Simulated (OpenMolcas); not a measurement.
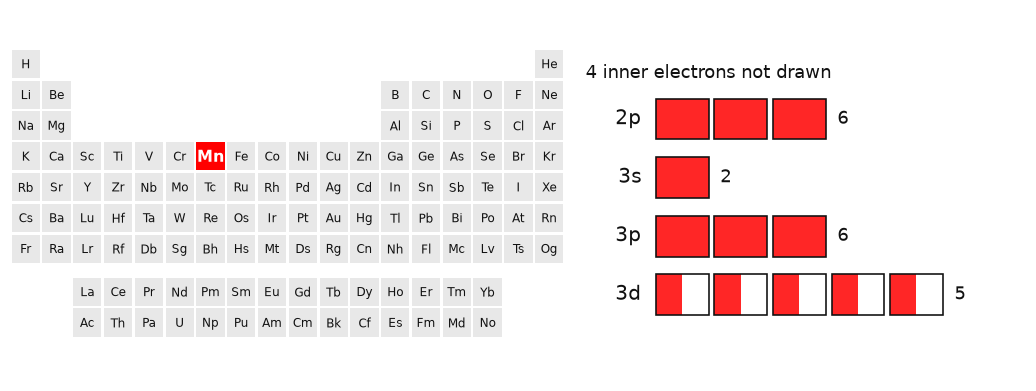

*Left, the place of manganese in the periodic table; right, the outer shells of the leading configuration of the lowest level: a box for each of the 2l + 1 orbitals, shaded by the share of the shell that is filled, with the electron count at the right.*

# Mn²⁺ complex: multiconfigurational calculation (part 1 of 2)

Mn²⁺ with 4 ligands (Cl; tetrahedron, 2.36 Å), neutralised by 4 outer point charges of +0.5 e, whose field is part of the energies. Computed at this level: state-averaged CASSCF, active space 5 electrons in the shell 3d, basis ANO-RCC-VDZP on the metal and ANO-RCC-VDZP on the ligands, DKH2 scalar Hamiltonian, spin-orbit coupling by RASSI with atomic mean-field integrals (OpenMolcas).

## Input
```
&GATEWAY
Coord
5

Mn 0.0 0.0 0.0
Cl 1.362547 1.362547 1.362547
Cl 1.362547 -1.362547 -1.362547
Cl -1.362547 1.362547 -1.362547
Cl -1.362547 -1.362547 1.362547
Basis=Mn.ANO-RCC-VDZP,Cl.ANO-RCC-VDZP
Group=NoSym
NoMove
AngMom=0.0 0.0 0.0
AMFI
RICD
XField
4 Angstrom 0
2.863658 2.863658 2.863658 0.500000
2.863658 -2.863658 -2.863658 0.500000
-2.863658 2.863658 -2.863658 0.500000
-2.863658 -2.863658 2.863658 0.500000
&SEWARD
&RASSCF
FileOrb=start.orb
Symmetry=1
Spin=6
nActEl=5 0 0
Inactive=45
Ras2=5
CIRoot=1 1 1
SDav=1
CIMx=300
Iter=150 100
PrWF=0.3
OrbListing=Nothing
MaxOrb=0
LevShft=1.0
>>> COPY $Project.JobIph JOB001
&RASSCF
FileOrb=start.orb
Symmetry=1
Spin=4
nActEl=5 0 0
Inactive=45
Ras2=5
CIRoot=24 24 1
SDav=24
CIMx=300
Iter=150 100
PrWF=0.3
OrbListing=Nothing
MaxOrb=0
LevShft=1.0
>>> COPY $Project.JobIph JOB002
&RASSCF
FileOrb=start.orb
Symmetry=1
Spin=2
nActEl=5 0 0
Inactive=45
Ras2=5
CIRoot=75 75 1
SDav=75
CIMx=300
Iter=150 100
PrWF=0.3
OrbListing=Nothing
MaxOrb=0
LevShft=1.0
>>> COPY $Project.JobIph JOB003
&RASSI
NrOfJobIphs=3 1 24 75
1
1 2 3 4 5 6 7 8 9 10 11 12 13 14 15 16 17 18 19 20 21 22 23 24
1 2 3 4 5 6 7 8 9 10 11 12 13 14 15 16 17 18 19 20 21 22 23 24 25 26 27
28 29 30 31 32 33 34 35 36 37 38 39 40 41 42 43 44 45 46 47 48 49 50 51
52 53 54 55 56 57 58 59 60 61 62 63 64 65 66 67 68 69 70 71 72 73 74 75
IphNames
JOB001
JOB002
JOB003
EJob
SpinOrbit
DIPRint=1.0
SOCoupling=1000.0
Subsets=2
Property=9
'ANGMOM' 1 'ANGMOM' 2 'ANGMOM' 3 'MLTPL  1' 1 'MLTPL  1' 2 'MLTPL  1' 3
'AMFI' 1 'AMFI' 2 'AMFI' 3
SOProperty=3
'ANGMOM' 1 'ANGMOM' 2 'ANGMOM' 3
```

The file start.orb holds starting orbitals from an earlier step. A driver script formed the levels outside the program, from RASSI's spin-orbit matrix and the active-space energies, averaged over the components of each term or state.

Hardware: 1 thread of Arm Neoverse V1, 24 GiB of memory available, shared host.

Launched with:
```bash
OMP_NUM_THREADS=1 MOLCAS_MEM=2457 MOLCAS_PROJECT=a pymolcas a.inp > a.log  # once for each step of the input, in one work folder
```

## The program's output (extracts)
```
--- SEWARD ---
Basis set label: MN.ANO-RCC...5S4P2D1F.

      Electronic valence basis set:
      ------------------
      Associated Effective Charge  25.000000 au
      Associated Actual Charge     25.000000 au
      Nuclear Model: Point charge

      Shell  nPrim  nBasis  Cartesian Spherical Contaminant
         s      21       5        X
         p      15       4        X
         d      10       2                 X
         f       6       1                 X
                  Relativistic Douglas-Kroll-Hess integrals:
                    - DKH order of Hamiltonian: 2
                    - DKH order of Properties : 0
                  Atomic mean-field integrals
--- RASSCF ---
Wave function specifications:
      -----------------------------

      Number of closed shell electrons          90
      Number of electrons in active shells       5
      Max number of holes in RAS1 space          0
      Max nr of electrons in RAS3 space          0
      Number of inactive orbitals               45
      Number of active orbitals                  5
      Number of secondary orbitals              56
      Spin quantum number                      2.5
      State symmetry                             1
Orbital specifications:
      -----------------------

      Symmetry species                           1
                                                 a
      Frozen orbitals                            0
      Inactive orbitals                         45
      Active orbitals                            5
      RAS1 orbitals                              0
      RAS2 orbitals                              5
      RAS3 orbitals                              0
      Secondary orbitals                        56
      Deleted orbitals                           0
      Number of basis functions                106
      Number of CSFs                             1
      Number of root(s) required                 1
      Iter CI   SX   CI       RASSCF       Energy    max ROT     max BLB   max BLB  Level Ln srch  Step   QN
          iter iter root      energy       change     param      element    value   shift minimum  type update
 Nr of preliminary CI iterations:   1
      Total energies have been shifted. Add                -3000.00 au
        1   1   11    1    -1.61767155    0.00E+00  -3.16E-02   32  90 1 -1.13E-01*  0.89   0.00    SX    NO
        2   1   11    1    -1.82432141   -2.07E-01* -1.34E-02    9  70 1  5.04E-02*  0.72   0.00    SX    NO
        3   1   10    1    -1.85911219   -3.48E-02* -5.77E-03   36  52 1  1.06E-02*  0.69   0.00    SX    NO
        4   1   10    1    -1.86398722   -4.88E-03* -3.74E-03   39  98 1  7.78E-03*  0.69   0.00    SX    NO
        5   1   10    1    -1.86501265   -1.03E-03* -3.63E-03   12  71 1  4.05E-03*  0.69   2.00    LS   YES
        6   1    9    1    -1.86535548   -3.43E-04*  9.27E-04    9  70 1 -5.22E-03*  0.69   1.03    QN   YES
        7   1    9    1    -1.86541648   -6.10E-05*  8.73E-04   47  56 1 -6.64E-04*  0.69   1.42    QN   YES
        8   1    7    1    -1.86543558   -1.91E-05*  1.19E-04   12  71 1 -5.26E-04*  0.69   1.11    QN   YES
        9   1    7    1    -1.86543754   -1.97E-06*  6.91E-05    7  68 1  2.68E-04*  0.69   1.58    LS   YES
       10   1    7    1    -1.86543785   -3.04E-07* -5.59E-05    7  68 1  2.18E-04*  0.69   0.99    QN   YES
       11   1    6    1    -1.86543807   -2.25E-07* -2.79E-05   39  98 1  4.96E-05   0.69   1.50    LS   YES
       12   1    6    1    -1.86543809   -1.51E-08* -1.47E-05    9  70 1 -1.03E-04*  0.69   0.72    QN   YES
       13   1    6    1    -1.86543811   -2.41E-08*  1.20E-05    7  68 1 -3.21E-05   0.69   1.68    QN   YES
       14   1    5    1    -1.86543812   -6.09E-09  -1.65E-06   39  98 1 -3.23E-06   0.69   1.06    QN   YES
      Convergence after 14 iterations
       15   1    5    1    -1.86543812   -2.39E-10  -1.65E-06    8  69 1  1.63E-06   0.69   1.06    QN   YES
      Natural orbitals and occupation numbers for root  1
      sym 1:   1.000000   1.000000   1.000000   1.000000   1.000000
::    RASSCF root number  1 Total energy:  -3001.86543812
--- RASSCF ---
Wave function specifications:
      -----------------------------

      Number of closed shell electrons          90
      Number of electrons in active shells       5
      Max number of holes in RAS1 space          0
      Max nr of electrons in RAS3 space          0
      Number of inactive orbitals               45
      Number of active orbitals                  5
      Number of secondary orbitals              56
      Spin quantum number                      1.5
      State symmetry                             1
Orbital specifications:
      -----------------------

      Symmetry species                           1
                                                 a
      Frozen orbitals                            0
      Inactive orbitals                         45
      Active orbitals                            5
      RAS1 orbitals                              0
      RAS2 orbitals                              5
      RAS3 orbitals                              0
      Secondary orbitals                        56
      Deleted orbitals                           0
      Number of basis functions                106
      Number of CSFs                            24
      Number of root(s) required                24
      Iter CI   SX   CI       RASSCF       Energy    max ROT     max BLB   max BLB  Level Ln srch  Step   QN
          iter iter root      energy       change     param      element    value   shift minimum  type update
 Nr of preliminary CI iterations:   1
      Total energies have been shifted. Add                -3000.00 au
        1   1   11    0    -1.68724359    0.00E+00  -1.20E-02   50  59 1 -2.30E-02*  0.70   0.00    SX    NO
        2   1    9    0    -1.68912072   -1.88E-03* -3.98E-03   28  68 1 -1.64E-02*  0.72   0.00    SX    NO
        3   1    9    0    -1.68949817   -3.77E-04* -1.98E-03   48  57 1 -3.74E-03*  0.71   0.00    SX    NO
        4   1    8    0    -1.68958846   -9.03E-05* -1.14E-03   28  68 1 -2.43E-03*  0.71   0.00    SX    NO
        5   1    8    0    -1.68961234   -2.39E-05* -8.82E-04   50  59 1 -6.86E-04*  0.71   1.78    LS   YES
        6   1    8    0    -1.68961792   -5.58E-06* -5.32E-04   28  68 1  1.81E-03*  0.71   1.00    QN   YES
        7   1    7    0    -1.68962199   -4.06E-06* -9.63E-05   50  59 1  2.23E-04*  0.71   0.92    QN   YES
        8   1    6    0    -1.68962217   -1.83E-07* -1.44E-04   50  59 1  6.19E-05   0.71   2.50    LS   YES
        9   1    7    0    -1.68962215    2.31E-08* -5.84E-05   47  56 1 -1.81E-04*  0.71   0.42    LS   YES
       10   1    6    0    -1.68962221   -6.31E-08* -4.98E-05   28  68 1  1.05E-04*  0.71   1.12    QN   YES
       11   1    6    0    -1.68962224   -3.04E-08* -7.47E-05   47  56 1 -2.26E-05   0.71   2.50    LS   YES
       12   1    6    0    -1.68962221    2.83E-08* -4.23E-05   28  68 1 -1.38E-04*  0.71   0.19    LS   YES
       13   1    6    0    -1.68962225   -3.63E-08* -9.74E-06   28  68 1 -5.55E-05   0.71   1.07    QN   YES
       14   1    5    0    -1.68962224    9.15E-09  -4.69E-06   28  68 1 -1.33E-05   0.71   0.08    QN   YES
      Convergence after 14 iterations
       15   1    5    0    -1.68962224   -3.26E-10  -4.69E-06   34  67 1 -5.48E-06   0.71   0.08    QN   YES
      Natural orbitals and occupation numbers for root  1
      sym 1:   0.458375   0.871611   1.551628   1.132205   0.986181
      Natural orbitals and occupation numbers for root  2
      sym 1:   0.826163   0.991126   1.510967   0.498367   1.173377
      Natural orbitals and occupation numbers for root  3
      sym 1:   0.983420   0.391037   1.614339   1.067161   0.944044
::    RASSCF root number  1 Total energy:  -3001.73059487
::    RASSCF root number  2 Total energy:  -3001.73059487
::    RASSCF root number  3 Total energy:  -3001.73059487
::    RASSCF root number  4 Total energy:  -3001.72743344
::    RASSCF root number  5 Total energy:  -3001.72743344
::    RASSCF root number  6 Total energy:  -3001.72743344
::    RASSCF root number  7 Total energy:  -3001.72639023
::    RASSCF root number  8 Total energy:  -3001.72592957
::    RASSCF root number  9 Total energy:  -3001.72592957
::    RASSCF root number 10 Total energy:  -3001.70085371
::    RASSCF root number 11 Total energy:  -3001.70085371
::    RASSCF root number 12 Total energy:  -3001.70085371
::    RASSCF root number 13 Total energy:  -3001.69462287
::    RASSCF root number 14 Total energy:  -3001.69462287
::    RASSCF root number 15 Total energy:  -3001.69462287
::    RASSCF root number 16 Total energy:  -3001.69220439
::    RASSCF root number 17 Total energy:  -3001.69220439
::    RASSCF root number 18 Total energy:  -3001.63378230
::    RASSCF root number 19 Total energy:  -3001.63378230
::    RASSCF root number 20 Total energy:  -3001.63378229
::    RASSCF root number 21 Total energy:  -3001.63210830
::    RASSCF root number 22 Total energy:  -3001.63143523
::    RASSCF root number 23 Total energy:  -3001.63143523
::    RASSCF root number 24 Total energy:  -3001.63143523
--- RASSCF ---
Wave function specifications:
      -----------------------------

      Number of closed shell electrons          90
      Number of electrons in active shells       5
      Max number of holes in RAS1 space          0
      Max nr of electrons in RAS3 space          0
      Number of inactive orbitals               45
      Number of active orbitals                  5
      Number of secondary orbitals              56
      Spin quantum number                      0.5
      State symmetry                             1
Orbital specifications:
      -----------------------

      Symmetry species                           1
                                                 a
      Frozen orbitals                            0
      Inactive orbitals                         45
      Active orbitals                            5
      RAS1 orbitals                              0
      RAS2 orbitals                              5
      RAS3 orbitals                              0
      Secondary orbitals                        56
      Deleted orbitals                           0
      Number of basis functions                106
      Number of CSFs                            75
      Number of root(s) required                75
      Iter CI   SX   CI       RASSCF       Energy    max ROT     max BLB   max BLB  Level Ln srch  Step   QN
          iter iter root      energy       change     param      element    value   shift minimum  type update
 Nr of preliminary CI iterations:   1
      Total energies have been shifted. Add                -3000.00 au
        1   1   10    0    -1.58561949    0.00E+00  -6.39E-03   46  55 1 -1.29E-02*  0.71   0.00    SX    NO
        2   1    9    0    -1.58634082   -7.21E-04* -2.75E-03   28  68 1 -9.46E-03*  0.72   0.00    SX    NO
        3   1    9    0    -1.58651174   -1.71E-04*  1.28E-03   46  55 1 -2.18E-03*  0.72   0.00    SX    NO
        4   1    8    0    -1.58655959   -4.79E-05* -8.91E-04   28  68 1 -1.47E-03*  0.72   0.00    SX    NO
        5   1    8    0    -1.58657423   -1.46E-05* -8.78E-04   37  47 1  4.94E-04*  0.72   1.99    LS   YES
        6   1    8    0    -1.58657907   -4.83E-06* -3.61E-04   28  68 1  1.43E-03*  0.72   1.01    QN   YES
        7   1    7    0    -1.58658125   -2.18E-06*  7.79E-05   46  55 1  1.95E-04*  0.72   0.87    QN   YES
        8   1    6    0    -1.58658137   -1.19E-07*  1.17E-04   34  51 1 -3.66E-05   0.72   2.50    LS   YES
        9   1    7    0    -1.58658127    1.02E-07*  6.43E-05   28  68 1  2.64E-04*  0.72   0.21    LS   YES
       10   1    6    0    -1.58658138   -1.13E-07*  3.53E-05   28  68 1  1.28E-04*  0.72   1.15    QN   YES
       11   1    6    0    -1.58658140   -2.14E-08*  5.29E-05   28  68 1  2.14E-05   0.72   2.50    LS   YES
       12   1    6    0    -1.58658137    3.25E-08*  3.26E-05   28  68 1 -1.38E-04*  0.72   0.12    LS   YES
       13   1    6    0    -1.58658140   -3.43E-08* -1.00E-05   28  68 1 -4.01E-05   0.72   1.05    QN   YES
       14   1    5    0    -1.58658139    1.22E-08* -6.65E-06   28  68 1 -9.23E-06   0.72   0.05    LS   YES
       15   1    6    0    -1.58658139    1.71E-09  -5.96E-06   28  68 1 -2.97E-05   0.72  -0.33    QN   YES
      Convergence after 15 iterations
       16   1    6    0    -1.58658139   -1.93E-09  -5.96E-06   28  68 1 -8.84E-06   0.72  -0.33    QN   YES
      Natural orbitals and occupation numbers for root  1
      sym 1:   0.484986   0.478005   1.515780   1.528815   0.992415
      Natural orbitals and occupation numbers for root  2
      sym 1:   0.513575   0.958749   1.548062   1.474722   0.504893
      Natural orbitals and occupation numbers for root  3
      sym 1:   0.483724   1.506479   0.500960   1.530527   0.978311
::    RASSCF root number  1 Total energy:  -3001.67323707
::    RASSCF root number  2 Total energy:  -3001.67323707
::    RASSCF root number  3 Total energy:  -3001.67323707
::    RASSCF root number  4 Total energy:  -3001.67147421
::    RASSCF root number  5 Total energy:  -3001.67038393
::    RASSCF root number  6 Total energy:  -3001.67038393
::    RASSCF root number  7 Total energy:  -3001.67038393
::    RASSCF root number  8 Total energy:  -3001.66932497
::    RASSCF root number  9 Total energy:  -3001.66932497
::    RASSCF root number 10 Total energy:  -3001.66932497
::    RASSCF root number 11 Total energy:  -3001.66844821
::    RASSCF root number 12 Total energy:  -3001.66844821
::    RASSCF root number 13 Total energy:  -3001.66760089
::    RASSCF root number 14 Total energy:  -3001.64997344
::    RASSCF root number 15 Total energy:  -3001.64997344
::    RASSCF root number 16 Total energy:  -3001.64997344
::    RASSCF root number 17 Total energy:  -3001.64366245
::    RASSCF root number 18 Total energy:  -3001.64366245
::    RASSCF root number 19 Total energy:  -3001.63790300
::    RASSCF root number 20 Total energy:  -3001.63790300
::    RASSCF root number 21 Total energy:  -3001.63790300
::    RASSCF root number 22 Total energy:  -3001.63597866
::    RASSCF root number 23 Total energy:  -3001.63298547
::    RASSCF root number 24 Total energy:  -3001.63298547
::    RASSCF root number 25 Total energy:  -3001.63298547
::    RASSCF root number 26 Total energy:  -3001.62479939
::    RASSCF root number 27 Total energy:  -3001.62479939
::    RASSCF root number 28 Total energy:  -3001.62479939
::    RASSCF root number 29 Total energy:  -3001.62271817
::    RASSCF root number 30 Total energy:  -3001.62271816
```

(Continued in part 2.) Outcome of the run: converged.

Time and hardware: the OpenMolcas run behind this (5 atoms in its input) needed 59 s on one thread of Arm Neoverse V1. The machine was shared with other jobs.
